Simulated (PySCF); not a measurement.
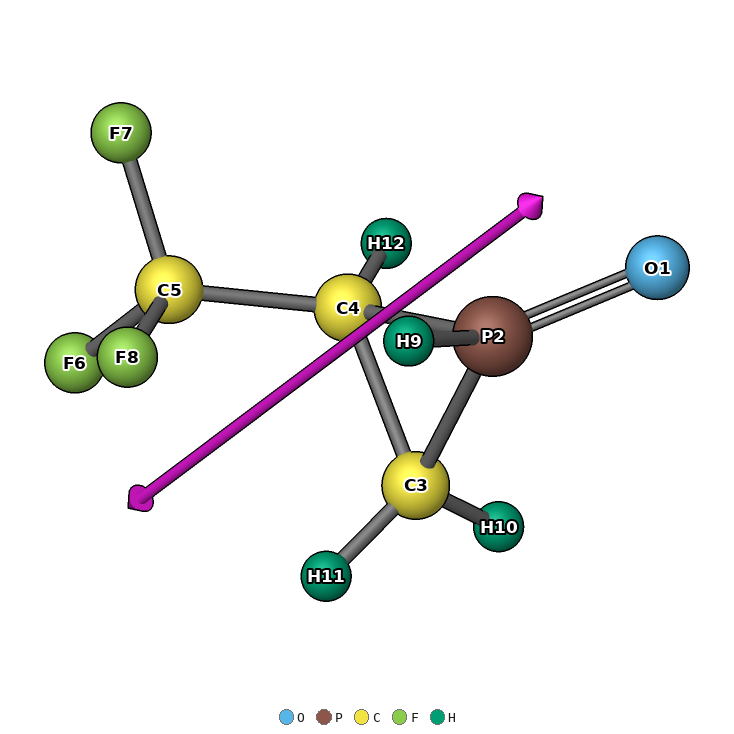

The double arrow shows the direction of the transition dipole to excited singlet state 4 (its length means nothing). The computed structure is the end point of a GFN2-xTB optimisation. No frequency run is at hand to confirm it as a minimum. Properties computed with TDDFT PBE0/def2-SVPD, vertical, gas phase, core orbitals frozen in the response (PySCF 2.14.0).

### How is the transition polarised?

Nearly parallel to the C5–F6 bond.

### Where does the transition lie, and how strong is it?

7.27 eV (171 nm), oscillator strength 0.048, mainly HOMO−1 → LUMO (weight 0.70); transition dipole 1.32 D.

The geometry is semi-empirical. Around P such bond lengths and angles can be off by a tenth of an ångström or more and by several degrees, and values that hang on the shape move with them.

The TDDFT PBE0/def2-SVPD run behind this (12 atoms in its input) took 33 s on one thread (processor not recorded).
